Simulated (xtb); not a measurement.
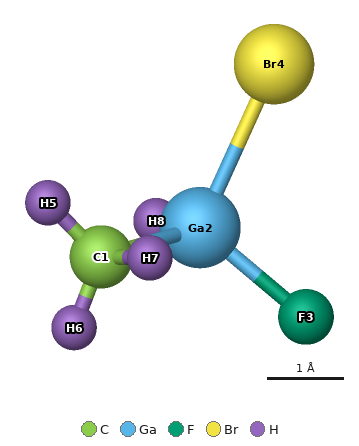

Fig. 1: The input geometry (ball-and-stick view, seen at a tilt; atoms are numbered from 1 in the order of the input). Sticks mark near contacts. Bond lengths as drawn: Br–Ga 2.39 Å, C–Ga 2.14 Å, C–H 1.01 to 1.13 Å, F–Ga 1.83 Å and Ga–H 1.55 Å.

## CH4BrFGa (charge −1): geometry relaxation (part 1 of 3)

The run: geometry relaxation of CH4BrFGa, charge −1. Method and program: GFN2-xTB (xtb 6.7.1).

**Output**
```
* xtb version 6.7.1
   ID    Z sym.   atoms
    1    6 c      1
    2   31 ga     2
    3    9 f      3
    4   35 br     4
    5    1 h      5-8

           -------------------------------------------------
          |                Calculation Setup                |
           -------------------------------------------------

          program call               : xtb coord --ohess crude -I input.inp --gfn2
          coordinate file            : coord
          omp threads                :                     1

           -------------------------------------------------
          |                 G F N 2 - x T B                 |
           -------------------------------------------------

      * Hamiltonian:
        H0-scaling (s, p, d)           1.850000    2.230000    2.230000
        zeta-weighting                 0.500000
      * Dispersion:
        s8                             2.700000
        a1                             0.520000
        a2                             5.000000
        s9                             5.000000
      * Repulsion:
        kExp                           1.500000    1.000000
        rExp                           1.000000
      * Coulomb:
        alpha                          2.000000
        third order                    shell-resolved
        anisotropic                    true
        a3                             3.000000
        a5                             4.000000
        cn-shift                       1.200000
        cn-exp                         4.000000
        max-rad                        5.000000

          ...................................................
          :                      SETUP                      :
          :.................................................:
          :  # basis functions                  32          :
          :  # atomic orbitals                  30          :
          :  # shells                           14          :
          :  # electrons                        26          :
          :  max. iterations                   250          :
          :  Hamiltonian                  GFN2-xTB          :
          :  restarted?                      false          :
          :  GBSA solvation                  false          :
          :  PC potential                    false          :
          :  electronic temp.          300.0000000     K    :
          :  accuracy                    1.0000000          :
          :  -> integral cutoff          0.2500000E+02      :
          :  -> integral neglect         0.1000000E-07      :
          :  -> SCF convergence          0.1000000E-05 Eh   :
          :  -> wf. convergence          0.1000000E-03 e    :
          :  Broyden damping             0.4000000          :
          :  net charge                         -1          :
          :  unpaired electrons                  0          :
          ...................................................

 iter      E             dE          RMSdq      gap      omega  full diag
   1    -14.6154828 -0.146155E+02  0.627E+00    6.92       0.0  T
   2    -14.6490182 -0.335354E-01  0.405E+00    6.87       1.0  T
   3    -14.6545982 -0.558002E-02  0.270E+00    6.90       1.0  T
   4    -14.6576660 -0.306781E-02  0.141E+00    6.92       1.0  T
   5    -14.6589033 -0.123731E-02  0.961E-01    6.95       1.0  T
   6    -14.6595111 -0.607799E-03  0.894E-01    6.91       1.0  T
   7    -14.6597266 -0.215466E-03  0.570E-01    6.97       1.0  T
   8    -14.6600904 -0.363840E-03  0.201E-01    6.97       1.0  T
   9    -14.6602691 -0.178650E-03  0.388E-02    6.93       1.0  T
  10    -14.6602694 -0.306659E-06  0.215E-02    6.93       1.6  T
  11    -14.6602695 -0.843499E-07  0.144E-02    6.93       2.5  T
  12    -14.6602700 -0.553260E-06  0.315E-03    6.93      11.2  T
  13    -14.6602700 -0.758197E-08  0.244E-03    6.93      14.5  T
  14    -14.6602700 -0.425286E-08  0.143E-03    6.93      24.6  T
  15    -14.6602701 -0.545083E-08  0.278E-04    6.93     127.2  T
  16    -14.6602701 -0.515978E-10  0.958E-05    6.93     369.2  T

   *** convergence criteria satisfied after 16 iterations ***

         #    Occupation            Energy/Eh            Energy/eV
      -------------------------------------------------------------
         1        2.0000           -0.6774147             -18.4334
       ...           ...                  ...                  ...
         7        2.0000           -0.2989244              -8.1341
         8        2.0000           -0.2976004              -8.0981
         9        2.0000           -0.2902968              -7.8994
        10        2.0000           -0.2597572              -7.0684
        11        2.0000           -0.2544842              -6.9249
        12        2.0000           -0.2520744              -6.8593
        13        2.0000           -0.2362364              -6.4283 (HOMO)
        14                          0.0185211               0.5040 (LUMO)
        15                          0.0999891               2.7208
        16                          0.1096796               2.9845
        17                          0.1562458               4.2517
        18                          0.2129404               5.7944
       ...                                ...                  ...
        30                          1.9724176              53.6722
      -------------------------------------------------------------
                  HL-Gap            0.2547575 Eh            6.9323 eV
             Fermi-level           -0.1088576 Eh           -2.9622 eV

 SCC (total)                   0 d,  0 h,  0 min,  0.007 sec
 SCC setup                      ...        0 min,  0.000 sec (  1.363%)
 Dispersion                     ...        0 min,  0.000 sec (  0.503%)
 classical contributions        ...        0 min,  0.000 sec (  0.199%)
 integral evaluation            ...        0 min,  0.001 sec ( 14.212%)
 iterations                     ...        0 min,  0.004 sec ( 56.196%)
 molecular gradient             ...        0 min,  0.002 sec ( 26.241%)
 printout                       ...        0 min,  0.000 sec (  1.097%)

         :::::::::::::::::::::::::::::::::::::::::::::::::::::
         ::                     SUMMARY                     ::
         :::::::::::::::::::::::::::::::::::::::::::::::::::::
         :: total energy             -14.578274853003 Eh    ::
         :: gradient norm              0.125336862753 Eh/a0 ::
         :: HOMO-LUMO gap              6.932304032498 eV    ::
         ::.................................................::
         :: SCC energy               -14.660265700557 Eh    ::
         :: -> isotropic ES            0.133202695404 Eh    ::
         :: -> anisotropic ES         -0.013618744679 Eh    ::
         :: -> anisotropic XC         -0.030990288938 Eh    ::
         :: -> dispersion             -0.005075867838 Eh    ::
         :: repulsion energy           0.081990847553 Eh    ::
         :: add. restraining           0.000000000000 Eh    ::
         :: total charge              -1.000000000000 e     ::
         :::::::::::::::::::::::::::::::::::::::::::::::::::::

      -----------------------------------------------------------
     |                   =====================                   |
     |                        A N C O P T                        |
     |                   =====================                   |
     |               Approximate Normal Coordinate               |
     |                Rational Function Optimizer                |
      -----------------------------------------------------------
      -----------------------------------------------------------
     |                   =====================                   |
     |                        A N C O P T                        |
     |                   =====================                   |
     |               Approximate Normal Coordinate               |
     |                Rational Function Optimizer                |
      -----------------------------------------------------------

          ...................................................
          :                      SETUP                      :
          :.................................................:
          :   optimization level             crude          :
          :   max. optcycles                   200          :
          :   ANC micro-cycles                  20          :
          :   degrees of freedom                18          :
          :.................................................:
          :   RF solver                   davidson          :
          :   write xtbopt.log                true          :
          :   linear?                        false          :
          :   energy convergence         0.5000000E-03 Eh   :
          :   grad. convergence          0.1000000E-01 Eh/α :
          :   maxmium RF displ.          1.0000000          :
          :   Hlow (freq-cutoff)         0.1000000E-01      :
          :   Hmax (freq-cutoff)         5.0000000          :
          :   S6 in model hess.         20.0000000          :
          ...................................................

generating ANC from exact Hessian ...
Using Lindh-Hessian (1995)
 Shifting diagonal of input Hessian by    8.9867090349204475E-003
 Lowest  eigenvalues of input Hessian
    0.000000    0.000000    0.000000    0.000000    0.000000    0.000000
    0.010000    0.010801    0.011647    0.013002    0.013877    0.021678
    0.024247    0.029399    0.062121    0.099782    0.140604    0.169676
 Highest eigenvalues
    0.258027    0.370531    0.728130    0.759561    1.089789    1.374250

........................................................................
.............................. CYCLE    1 ..............................
........................................................................

 iter      E             dE          RMSdq      gap      omega  full diag
   1    -14.6602701 -0.146603E+02  0.174E-05    6.93       0.0  T
   2    -14.6602701 -0.422773E-12  0.508E-06    6.93    6965.9  T
   3    -14.6602701 -0.266454E-13  0.658E-06    6.93    5373.4  T
     SCC iter.                  ...        0 min,  0.002 sec
     gradient                   ...        0 min,  0.003 sec
 * total energy  :   -14.5782749 Eh     change       -0.1332978E-10 Eh
   gradient norm :     0.1253368 Eh/α   predicted     0.0000000E+00 (-100.00%)
   displ. norm   :     0.2503462 α      lambda       -0.1814798E-01
   maximum displ.:     0.1823393 α      in ANC's #9, #17, #8, ...

........................................................................
.............................. CYCLE    2 ..............................
........................................................................

 iter      E             dE          RMSdq      gap      omega  full diag
   1    -14.6541901 -0.146542E+02  0.144E+00    7.48       0.0  T
   2    -14.6545042 -0.314091E-03  0.659E-01    7.46       1.0  T
   3    -14.6545343 -0.301021E-04  0.249E-01    7.44       1.0  T
   4    -14.6545389 -0.454523E-05  0.116E-01    7.44       1.0  T
   5    -14.6545410 -0.216701E-05  0.511E-02    7.43       1.0  T
   6    -14.6545419 -0.867454E-06  0.276E-02    7.44       1.3  T
   7    -14.6545426 -0.748166E-06  0.212E-02    7.44       1.7  T
   8    -14.6545430 -0.367029E-06  0.724E-03    7.44       4.9  T
   9    -14.6545430 -0.190643E-07  0.139E-03    7.43      25.5  T
  10    -14.6545430 -0.489036E-09  0.513E-04    7.43      68.9  T
  11    -14.6545430 -0.128590E-09  0.233E-04    7.43     151.7  T
     SCC iter.                  ...        0 min,  0.002 sec
     gradient                   ...        0 min,  0.002 sec
 * total energy  :   -14.5889517 Eh     change       -0.1067680E-01 Eh
   gradient norm :     0.0408951 Eh/α   predicted    -0.9642687E-02 (  -9.69%)
   displ. norm   :     0.1634055 α      lambda       -0.4120164E-02
   maximum displ.:     0.0983771 α      in ANC's #10, #17, #1, ...

........................................................................
.............................. CYCLE    3 ..............................
........................................................................

 iter      E             dE          RMSdq      gap      omega  full diag
   1    -14.6490101 -0.146490E+02  0.655E-01    7.48       0.0  T
   2    -14.6494197 -0.409623E-03  0.581E-01    7.56       1.0  T
   3    -14.6494786 -0.588911E-04  0.387E-01    7.55       1.0  T
   4    -14.6494791 -0.467211E-06  0.253E-01    7.56       1.0  T
   5    -14.6494904 -0.112966E-04  0.321E-02    7.55       1.1  T
   6    -14.6494910 -0.607578E-06  0.276E-02    7.55       1.3  T
   7    -14.6494916 -0.660146E-06  0.239E-02    7.55       1.5  T
   8    -14.6494918 -0.174444E-06  0.725E-03    7.55       4.9  T
   9    -14.6494918 -0.129113E-07  0.958E-04    7.55      36.9  T
  10    -14.6494918 -0.427066E-09  0.537E-04    7.55      65.9  T
     SCC iter.                  ...        0 min,  0.002 sec
     gradient                   ...        0 min,  0.002 sec
 * total energy  :   -14.5902383 Eh     change       -0.1286646E-02 Eh
   gradient norm :     0.0135342 Eh/α   predicted    -0.2115090E-02 (  64.39%)
   displ. norm   :     0.1072855 α      lambda       -0.1012352E-02
   maximum displ.:     0.0590055 α      in ANC's #4, #10, #9, ...
```

Timing: the xtb run behind this (8 atoms in its input) needed 0.32 s of wall time on one thread of Intel Xeon at 2.7 GHz. Launch command: `xtb coord --ohess crude -I input.inp --gfn2 > xtb.out 2> xtb.err`. The host was shared, so the time is rough.
